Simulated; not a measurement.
Geometry relaxation, with input and output: ZrS

ZrS (Fm-3m, 2 atoms in the cell), computed with DFT, PBEsol, PAW with the program's default frozen-core files, scalar-relativistic, no spin polarisation.

The structure was built on a prototype by a generator; it need not be a known phase. It belongs to a series of runs on one base structure; here: bulk cell relaxed. Figures and captions count atoms from 1; the log counts them from 0 in places.

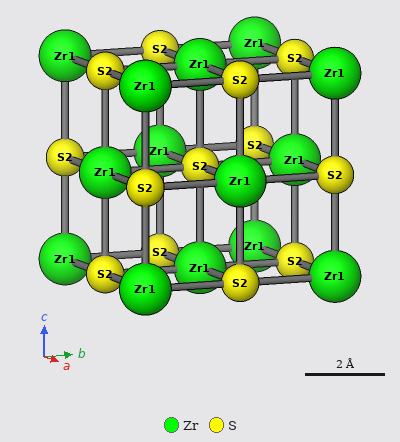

Figure 1. The input geometry (ball-and-stick view of the cell 4 times as large as that of the calculation, set on its symmetry axes, seen slightly off an axis; atoms are numbered from 1 in the order of the input). Near neighbours in the crystal (not all of them lie inside the picture): Zr has 6 S at 2.62 Å; S has 6 Zr at 2.62 Å.

Input
```yaml
crystal:
  lattice:
    - [0.0, 2.625, 2.625]
    - [2.625, 0.0, 2.625]
    - [2.625, 2.625, 0.0]
  atoms:
    - { symbol: Zr, position: [0.0, 0.0, 0.0] }
    - { symbol: S, position: [0.5, 0.5, 0.5] }
kpoints:
  mp_grid: { grid: [11, 11, 11] }
scf:
  occupations: { method: fermi_dirac, width: 0.02 }
hamiltonian:
  xc: pbesol
  pseudopotentials: { kind: paw }
output:
  forces: true
  stress: true
relax:
  f_tol: 0.005
  max_steps: 40
  cell: {}
```

Launched with:
```bash
dft run input.yaml --threads 2 --pin off --max-ram 4096MiB --backend cpu --events-out ev --progress --plain --runs-dir out
```

The program's output
```
Engine: dft, x86_64-unknown-linux-gnu
Pseudopotentials: kind: paw
Pseudopotential: Zr, paw, valence charge 12, recommended cutoff 420 eV (normal), Zr.paw
Pseudopotential: S, paw, valence charge 6, recommended cutoff 420 eV (normal), S.paw
Functional definition: PBEsol
  exchange = pbesol_x
  correlation = pbesol_c
Crystal: 2 atoms, lattice volume = 36.176 Å³
Basis set: ecut = 420 eV, 725 PW (Γ), exchange–correlation on 50×50×50 points (8 copies of the dense FFT grid, shifted against one another)
Bands: 13, of which v1, the nominal top of the filled ones, is band 9 counted from 1 (8 counted from 0)
Symmetry: 48 space group operations
Space group: Fm-3m (ITA 225), of the structure as read, at distance tolerance 3.3e-5 Å
k-points: 56 of 1331
Non-local potential: Zr, projectors of the file, l = 0: 3, l = 1: 2, l = 2: 2, l = 3: 2
Non-local potential: S, projectors of the file, l = 0: 2, l = 1: 2, l = 2: 2
PAW form: soft (Blöchl's): semilocal exchange-correlation on the pseudo side does not see the compensation charge
PAW frozen core: Zr, regenerated for the run's functional, and the local potential with it (the file was generated under x = pbe(κ = 0.804, μ = 0.2195149727645171), c = pbe(β = 0.06672455060314922))
PAW frozen core: S, regenerated for the run's functional, and the local potential with it (the file was generated under x = pbe(κ = 0.804, μ = 0.2195149727645171), c = pbe(β = 0.06672455060314922))
PAW one-centre angular grid: Zr, 590 points (default); XC on 64 Gauss nodes
PAW one-centre angular grid: S, 110 points (default); XC on 64 Gauss nodes
Initial density: superposition of atomic densities (neutral atoms: chi_scale 0, normalization atom), corrected by the library's trained network
Initial wavefunctions: pseudopotential atomic-orbital guess
Functional: x = pbesol(κ = 0.804, μ = 0.12345679012345678), c = pbesol(β = 0.046)
SCF iter   1: F=—  HF=-5016.562151 eV  |F-HF|=—  |Δ(HF+E_count)|=         —  Δρ=3.80e-3  dr2=6.18e-3  ethr=1.77e-3  ⟨swp⟩=6.1  Hψ=9110  notcnv=0
automatic band count: the SCF goes on with 17 bands, as 13 were too few: the levels above may hold too much charge
preconditioner: auto → none  [insulator: Δε(μ)=0.047 eV  Ē_g=11.389 eV  σ=0.020 eV  W_gap=0.53  n_scr=14 (ndim 8)  ℏωp=19.5 eV  f_vac=0.000  D(μ)=1.30/eV (n_scr^D=14)  ε∞_Penn≈3.9]
SCF iter   2: F=—  HF=-5016.558574 eV  |F-HF|=—  |Δ(HF+E_count)|=   3.58e-3  Δρ=1.88e-3  dr2=1.41e-3  ethr=3.43e-5  ⟨swp⟩=2.6  Hψ=2041  notcnv=0  defer=131
SCF iter   3: F=—  HF=-5016.558383 eV  |F-HF|=—  |Δ(HF+E_count)|=   1.92e-4  Δρ=3.05e-4  dr2=3.55e-5  ethr=7.82e-6  ⟨swp⟩=2.0  Hψ=1325  notcnv=0  defer=131
SCF iter   4: F=—  HF=-5016.558390 eV  |F-HF|=—  |Δ(HF+E_count)|=   7.25e-6  Δρ=1.08e-4  dr2=5.53e-6  ethr=1.97e-7  ⟨swp⟩=2.3  Hψ=1260  notcnv=0  defer=131
SCF iter   5: F=—  HF=-5016.558388 eV  |F-HF|=—  |Δ(HF+E_count)|=   1.65e-6  Δρ=2.95e-5  dr2=4.16e-7  ethr=3.07e-8  ⟨swp⟩=2.3  Hψ=1051  notcnv=0  defer=131
SCF iter   6: F=-5016.558388 eV  HF=-5016.558388 eV  |F-HF|=1.05e-8  |Δ(HF+E_count)|=   1.22e-7  Δρ=5.73e-6  dr2=1.55e-8  ethr=5.56e-10  ⟨swp⟩=4.0  Hψ=2589  notcnv=0
SCF 1 converged in 6 iterations: F = -5016.558388 eV  dr2 = 1.55e-8
  greatest PAW one-centre occupation: 0.996 electrons in one spin orbital (limit 2), on the Zr atom at site 0 (counted from 0), in its partial waves of l = 0
relax step   1: F+E_penalty+E_count = -5016.55838824 eV  Δ(F+E_penalty+E_count) = +0.000e0 eV  max|allowed force component| = 2.925e-30 eV/Å  Δτ_max = 0.0000 Å  P = -6.388 GPa  Ω = 36.176 Å³  (6 SCF iters, dr2 threshold 1.00e-7 eV, accepted)
Crystal: 2 atoms, lattice volume = 33.425 Å³
Basis set: ecut = 420 eV, 645 PW (Γ), exchange–correlation on 50×50×50 points (8 copies of the dense FFT grid, shifted against one another)
Bands: 17, of which v1, the nominal top of the filled ones, is band 9 counted from 1 (8 counted from 0)
Initial density: handed on by an earlier stage of this run
Initial wavefunctions: those handed on with the density
iter 1 solved again at ethr=4.46e-6 eV; its pass at ethr=3.10e-3 eV (dr2=8.04e-4 eV) is discarded
SCF iter   1: F=—  HF=-5016.578491 eV  |F-HF|=—  |Δ(HF+E_count)|=         —  Δρ=1.70e-3  dr2=8.44e-4  ethr=4.46e-6  ⟨swp⟩=2.6  Hψ=6579  notcnv=0
preconditioner: auto → Kerker (q_TF=auto, 2.461 Å⁻¹)  [metal: Δε(μ)=0.024 eV  Ē_g=12.005 eV  σ=0.020 eV  W_gap=0.29  n_scr=14 (ndim 8)  ℏωp=20.3 eV  f_vac=0.000  D(μ)=1.37/eV (n_scr^D=14)]
SCF iter   2: F=—  HF=-5016.578290 eV  |F-HF|=—  |Δ(HF+E_count)|=   2.01e-4  Δρ=1.05e-3  dr2=3.56e-4  ethr=4.46e-6  ⟨swp⟩=1.0  Hψ=952  notcnv=0
SCF iter   3: F=—  HF=-5016.578194 eV  |F-HF|=—  |Δ(HF+E_count)|=   9.63e-5  Δρ=1.79e-4  dr2=1.20e-5  ethr=1.98e-6  ⟨swp⟩=1.2  Hψ=1010  notcnv=0
SCF iter   4: F=—  HF=-5016.578205 eV  |F-HF|=—  |Δ(HF+E_count)|=   1.09e-5  Δρ=4.72e-5  dr2=5.94e-7  ethr=6.69e-8  ⟨swp⟩=1.2  Hψ=1014  notcnv=0
SCF iter   5: F=-5016.578205 eV  HF=-5016.578205 eV  |F-HF|=2.23e-9  |Δ(HF+E_count)|=   4.35e-8  Δρ=6.59e-6  dr2=6.88e-9  ethr=1.11e-9  ⟨swp⟩=4.0  Hψ=2704  notcnv=0
SCF 2 converged in 5 iterations: F = -5016.578205 eV  dr2 = 6.88e-9
relax step   2: F+E_penalty+E_count = -5016.57820478 eV  Δ(F+E_penalty+E_count) = -1.982e-2 eV  max|allowed force component| = 1.118e-30 eV/Å  Δτ_max = 0.0000 Å  P = +4.947 GPa  Ω = 33.425 Å³  energy of the carried Pulay correction = +4.157e-4 eV  (5 SCF iters, dr2 threshold 2.00e-7 eV, accepted)
Crystal: 2 atoms, lattice volume = 34.572 Å³
iter 1 solved again at ethr=1.29e-6 eV; its pass at ethr=3.10e-3 eV (dr2=2.33e-4 eV) is discarded
SCF iter   1: F=—  HF=-5016.593840 eV  |F-HF|=—  |Δ(HF+E_count)|=         —  Δρ=7.64e-4  dr2=1.90e-4  ethr=1.29e-6  ⟨swp⟩=2.0  Hψ=6337  notcnv=0
preconditioner: auto → Kerker (q_TF=auto, 2.447 Å⁻¹)  [metal: Δε(μ)=0.035 eV  Ē_g=11.744 eV  σ=0.020 eV  W_gap=0.41  n_scr=14 (ndim 8)  ℏωp=20.0 eV  f_vac=0.000  D(μ)=1.31/eV (n_scr^D=14)]
SCF iter   2: F=—  HF=-5016.593813 eV  |F-HF|=—  |Δ(HF+E_count)|=   2.73e-5  Δρ=4.71e-4  dr2=7.78e-5  ethr=1.06e-6  ⟨swp⟩=1.0  Hψ=952  notcnv=0
SCF iter   3: F=—  HF=-5016.593792 eV  |F-HF|=—  |Δ(HF+E_count)|=   2.01e-5  Δρ=8.81e-5  dr2=3.12e-6  ethr=4.32e-7  ⟨swp⟩=1.1  Hψ=1002  notcnv=0
SCF iter   4: F=-5016.593792 eV  HF=-5016.593792 eV  |F-HF|=9.90e-9  |Δ(HF+E_count)|=   3.19e-7  Δρ=2.19e-5  dr2=1.30e-7  ethr=1.11e-9  ⟨swp⟩=3.0  Hψ=3199  notcnv=0
SCF 3 converged in 4 iterations: F = -5016.593792 eV  dr2 = 1.30e-7
relax step   3: F+E_penalty+E_count = -5016.59379214 eV  Δ(F+E_penalty+E_count) = -1.559e-2 eV  max|allowed force component| = 1.249e-30 eV/Å  Δτ_max = 0.0000 Å  P = -0.384 GPa  Ω = 34.572 Å³  energy of the carried Pulay correction = +2.384e-4 eV  (4 SCF iters, dr2 threshold 2.00e-7 eV, accepted)
Crystal: 2 atoms, lattice volume = 34.484 Å³
iter 1 solved again at ethr=4.70e-9 eV; its pass at ethr=3.10e-3 eV (dr2=8.46e-7 eV) is discarded
SCF iter   1: F=—  HF=-5016.593898 eV  |F-HF|=—  |Δ(HF+E_count)|=         —  Δρ=5.62e-5  dr2=6.02e-7  ethr=4.70e-9  ⟨swp⟩=2.0  Hψ=5472  notcnv=0
preconditioner: auto → Kerker (q_TF=auto, 2.448 Å⁻¹)  [metal: Δε(μ)=0.032 eV  Ē_g=11.765 eV  σ=0.020 eV  W_gap=0.38  n_scr=14 (ndim 8)  ℏωp=20.0 eV  f_vac=0.000  D(μ)=1.31/eV (n_scr^D=14)]
SCF iter   2: F=—  HF=-5016.593914 eV  |F-HF|=—  |Δ(HF+E_count)|=   1.61e-5  Δρ=3.24e-5  dr2=2.26e-7  ethr=3.34e-9  ⟨swp⟩=1.0  Hψ=952  notcnv=0
SCF iter   3: F=-5016.593914 eV  HF=-5016.593914 eV  |F-HF|=2.78e-9  |Δ(HF+E_count)|=   7.95e-8  Δρ=4.98e-6  dr2=9.91e-9  ethr=1.11e-9  ⟨swp⟩=4.0  Hψ=2651  notcnv=0
SCF 4 converged in 3 iterations: F = -5016.593914 eV  dr2 = 9.91e-9
relax step   4: F+E_penalty+E_count = -5016.59391388 eV  Δ(F+E_penalty+E_count) = -1.217e-4 eV  max|allowed force component| = 1.216e-30 eV/Å  Δτ_max = 0.0000 Å  P = -0.008 GPa  Ω = 34.484 Å³  energy of the carried Pulay correction = +2.518e-4 eV  (3 SCF iters, dr2 threshold 2.00e-7 eV, accepted)
Initial wavefunctions: pseudopotential atomic-orbital guess (no wavefunctions were taken with the density)
iter 1 solved again at ethr=5.42e-7 eV; its pass at ethr=3.10e-3 eV (dr2=9.76e-5 eV) is discarded
SCF iter   1: F=—  HF=-5016.593663 eV  |F-HF|=—  |Δ(HF+E_count)|=         —  Δρ=3.86e-5  dr2=6.44e-8  ethr=5.42e-7  ⟨swp⟩=2.5  Hψ=7361  notcnv=0
eigensolver tolerance schedule: the retry pair's looser diagonalisation over-reported the residual by 1514.68 of it (diagonalisation noise at 0.36 of the residual, at the tolerance the schedule requests for it); recorded, not acted on — ethr = c·dr2/N_el stays at c = 1.0e-1
SCF iter   2: F=—  HF=-5016.593680 eV  |F-HF|=—  |Δ(HF+E_count)|=   1.69e-5  Δρ=2.10e-5  dr2=2.02e-8  ethr=3.58e-10  ⟨swp⟩=2.2  Hψ=1465  notcnv=0
SCF iter   3: F=—  HF=-5016.593680 eV  |F-HF|=—  |Δ(HF+E_count)|=   3.18e-8  Δρ=1.21e-6  dr2=3.97e-10  ethr=1.12e-10  ⟨swp⟩=2.6  Hψ=1472  notcnv=0
SCF iter   4: F=—  HF=-5016.593680 eV  |F-HF|=—  |Δ(HF+E_count)|=  6.55e-11  Δρ=3.90e-7  dr2=5.57e-11  ethr=2.21e-12  ⟨swp⟩=1.0  Hψ=952  notcnv=0
SCF iter   5: F=-5016.593680 eV  HF=-5016.593680 eV  |F-HF|=2.73e-12  |Δ(HF+E_count)|=  7.28e-12  Δρ=6.80e-8  dr2=7.74e-13  ethr=1.00e-12  ⟨swp⟩=5.0  Hψ=3006  notcnv=0
SCF 5 converged in 5 iterations: F = -5016.593680 eV  dr2 = 7.74e-13
relax step   5: F+E_penalty+E_count = -5016.59368031 eV  Δ(F+E_penalty+E_count) = +2.336e-4 eV  max|allowed force component| = 1.052e-30 eV/Å  Δτ_max = 0.0000 Å  P = -0.010 GPa  Ω = 34.484 Å³  stress off target by 1.04e-2 GPa  SCF on the basis re-selected at this cell (its energy is not comparable with the rows above)  (5 SCF iters)
```

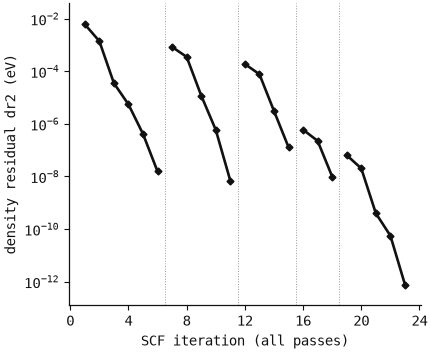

Figure 2. Convergence of the self-consistent field: density residual dr2 against the SCF iteration. The dotted lines part the SCF passes of the relaxation: geometry steps, rejected trials and re-solves on a re-selected basis. The 5 passes take 3 to 6 iterations each, 23 in all.

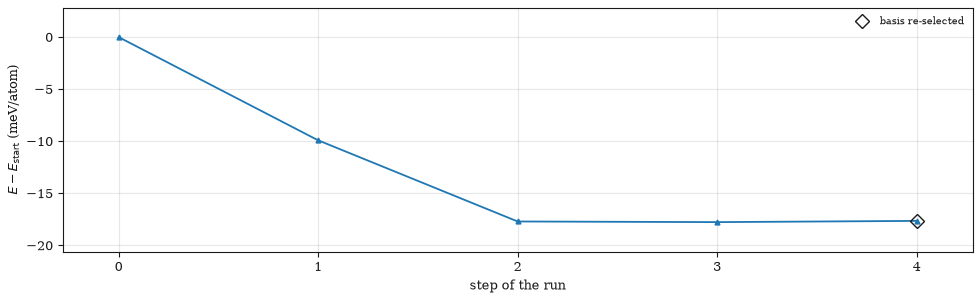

Figure 3. Progress of the relaxation, step by step (the first geometry is step 0 here and step 1 in the log).

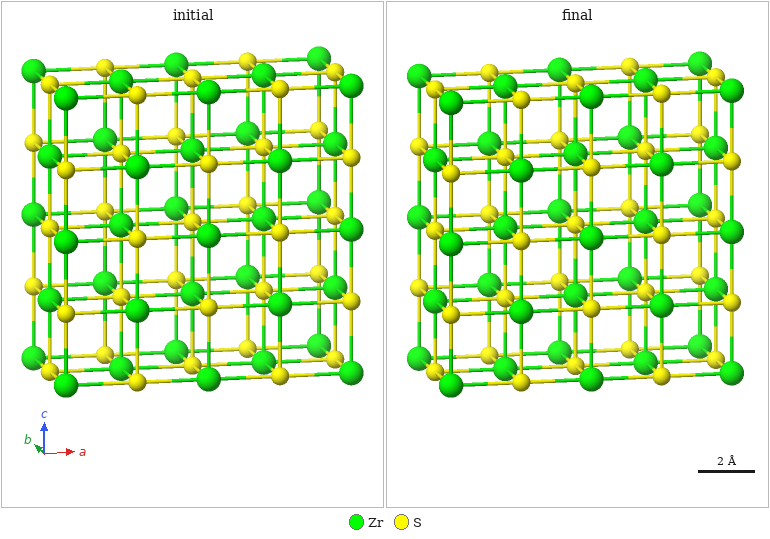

Figure 4. Before (left) and after (right) the relaxation, at one scale (ball-and-stick view of the cell 4 times as large as that of the calculation, set on its symmetry axes, repeated 2 × 1 × 2, seen slightly off an axis). No atom moves by more than 0.005 Å relative to the cell. Cell: a = b = c 5.250 → 5.167 Å (−1.6 %). Volume −4.7 %. Among the contacts that change: Zr1–S2 2.625 → 2.583 Å. The space group stays Fm-3m (No. 225). The energy falls by 17.8 meV per atom in 3 geometry steps. All forces vanish by symmetry, so only the cell relaxes. Pressure: −6.39 GPa at the start and −0.01 GPa at the end. A last SCF at the same geometry on a re-selected plane-wave basis shifts the energy by +0.1 meV per atom. (Atoms are counted from 1 in the order of the input.)

```
basis re-selected at this cell: Δ(F+E_penalty+E_count) = +2.336e-4 eV, ΔP = -0.002 GPa vs the last step (what re-selecting the basis moved, of the pressure what is left beyond the Pulay correction that the steps carried, after the strain that the cell walked since its last selection, with what the two solves' SCF thresholds leave and, on support functions, any second-order correction that the steps lacked; it is no measure of the basis error at this ecutwfc). This SCF's stress stands 1.04e-2 GPa from its target on what of the cell is left free (relax.cell.stress_tol is 5.00e-2 GPa) and its largest allowed force component is 1.05e-30 eV/Å (relax.f_tol is 5.00e-3 eV/Å): within both
SCF converged after 5 iterations
Free energy (F): -5016.593680 eV
Harris-Foulkes:  -5016.593680 eV  (|F-HF|=2.73e-12)
Internal energy: -5016.591850 eV  (E = F + TS)
E sigma→0 (E₀):  -5016.592765 eV
Entropy (-TS):   -0.001831 eV (-0.915 meV/atom)
Fermi energy:    15.275443 eV
--- Per-component energies (eV) ---
  E_band       = -60.200175
  E_kinetic    = 446.516192
  E_local      = -672.449503  (includes V_loc(G=0)·N_el)
  E_nonlocal   = 109.516679
  E_hartree    = 212.361737
  E_xc         = -259.667697
  E_vxc        = -281.905023  (∫ρ·V_xc dr)
  E_paw        = -3484.439074  (= ΣΔE_a)
  E_vpaw       = -86.602020  (= ΣTr[D̂ρ^β])
  E_aug_tail   = 0.000027  (compensation charges beyond the density's cutoff)
  E_ewald      = -1368.657881
  E_core_change = 0.227670  (= ΣΔE_core)
  E_smearing   = -0.001831  (= −TS)
  E_closure    = 0.000000  (closes the sum)
  Σ components = -5016.593680   (vs F -5016.593680, Δ=0.00e0)
--- Forces (eV/Å), atoms counted from 1 ---
  atom   1  Zr    -0.00000000    -0.00000000    -0.00000000
  atom   2  S      0.00000000     0.00000000     0.00000000
  max |Σ_I F_I| component: 7.89e-31 eV/Å
--- Stress (GPa, compression-positive) ---
       -0.010356       0.000000      -0.000000
        0.000000      -0.010356       0.000000
       -0.000000       0.000000      -0.010356
  P = ⅓ Tr σ = -0.0104 GPa (-0.104 kbar)
--- Relaxed structure (4 steps of the walk, 4 accepted, 1 SCFs on fresh bases) ---
  F+E_penalty+E_count = -5016.59368031 eV   max|allowed force component| = 1.052e-30 eV/Å   (the final SCF, on the basis selected at the relaxed cell)
  cell:  # Å, volume = 34.4839 Å³
    - [4.139989785559313e-35, 2.5834221599569793, 2.5834221599569793]
    - [2.5834221599569793, 7.197212995581856e-34, 2.5834221599569793]
    - [2.5834221599569793, 2.5834221599569793, -7.802288425371372e-34]
  atoms:
    - { symbol: Zr, position: [1.5285158288806482e-36, 3.8212895721967076e-35, 1.5285158288764787e-36] }
    - { symbol: S, position: [0.5, 0.5, 0.5] }
```

Trajectory as extended XYZ (Å, eV, eV/Å), 5 frames, from step=1 to step=5
```
2
Lattice="0.0000 2.6250 2.6250 2.6250 0.0000 2.6250 2.6250 2.6250 0.0000" Properties=species:S:1:pos:R:3:forces:R:3 step=1 energy=-5016.55839 pressure_GPa=-6.39
Zr    0.0000    0.0000    0.0000    0.0000   0.0000   0.0000
S     2.6250    2.6250    2.6250    0.0000   0.0000   0.0000
2
Lattice="0.0000 2.5567 2.5567 2.5567 0.0000 2.5567 2.5567 2.5567 0.0000" Properties=species:S:1:pos:R:3:forces:R:3 step=2 energy=-5016.57820 pressure_GPa=4.95
Zr    0.0000    0.0000    0.0000    0.0000   0.0000   0.0000
S     2.5567    2.5567    2.5567    0.0000   0.0000   0.0000
2
Lattice="0.0000 2.5856 2.5856 2.5856 0.0000 2.5856 2.5856 2.5856 0.0000" Properties=species:S:1:pos:R:3:forces:R:3 step=3 energy=-5016.59379 pressure_GPa=-0.38
Zr    0.0000    0.0000    0.0000    0.0000   0.0000   0.0000
S     2.5856    2.5856    2.5856    0.0000   0.0000   0.0000
2
Lattice="0.0000 2.5834 2.5834 2.5834 0.0000 2.5834 2.5834 2.5834 0.0000" Properties=species:S:1:pos:R:3:forces:R:3 step=4 energy=-5016.59391 pressure_GPa=-0.01
Zr    0.0000    0.0000    0.0000    0.0000   0.0000   0.0000
S     2.5834    2.5834    2.5834    0.0000   0.0000   0.0000
2
Lattice="0.0000 2.5834 2.5834 2.5834 0.0000 2.5834 2.5834 2.5834 0.0000" Properties=species:S:1:pos:R:3:forces:R:3 step=5 energy=-5016.59368 pressure_GPa=-0.01
Zr    0.0000    0.0000    0.0000    0.0000   0.0000   0.0000
S     2.5834    2.5834    2.5834    0.0000   0.0000   0.0000
```

Results in brief

| quantity | value |
| --- | --- |
| outcome | converged |
| space group (tolerance 0.01 Å) | Fm-3m (225) |
| electrons treated | 18 |
| free energy | −5016.5937 eV |
| Fermi energy | 15.275 eV |
| pressure | −0.01 GPa |
| final volume | 34.48 Å³ |
| largest force (length of the vector) at the end | under 0.001 eV/Å |
| final cell | a = 3.654 Å, b = 3.654 Å, c = 3.654 Å, α = 60.00°, β = 60.00°, γ = 60.00° |
| hardware | 2 threads of Intel Xeon (Granite Rapids), 64 GiB of memory available, shared host |
| wall time | 2.7 s (CPU time 4.8 s) |
| peak memory | 0.4 GiB |
